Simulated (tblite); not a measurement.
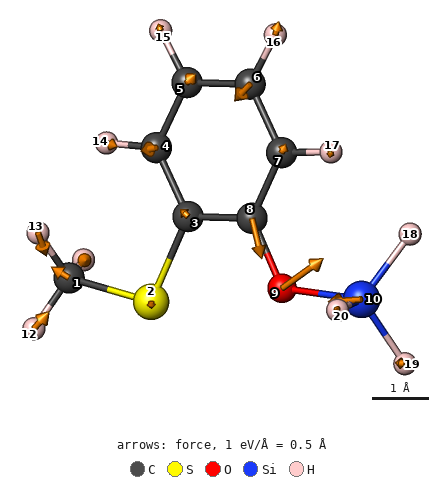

Starting geometry of C7H10OSSi with the computed forces as orange arrows. The picture is a ball-and-stick view, seen at a tilt.

Method: tblite, GFN2-xTB geometry optimisation, gas phase. 

What follows when this structure is relaxed?

Answer. It isn't relaxed: the largest force vector, on the O atom, is 2.09 eV/Å. The final displacements have little in common with the starting forces (cosine between the two patterns 0.19). Over 134 geometry steps the energy falls by 50.5 kJ/mol. The largest move after the best rigid fit is that of an H atom, 1.00 Å. Largest moves by element: H 1.00 Å, C 0.19 Å, S 0.19 Å, O 0.18 Å, Si 0.16 Å. Some distances before and after: O–Si 1.740 → 1.626 Å, C–O 1.393 → 1.345 Å, C–H 1.120 → 1.086 Å, C–H 1.062 → 1.079 Å. Bond angles that change, for instance: C–O–Si 121.9° → 134.1°, O–Si–H 110.6° → 99.2°, H–Si–H 106.7° → 113.6°. Among other motions, torsion angles change about O–Si by about 30°. Cost: 1.1 s on 1 thread of Intel(R) Xeon(R) 6975P-C (shared host).
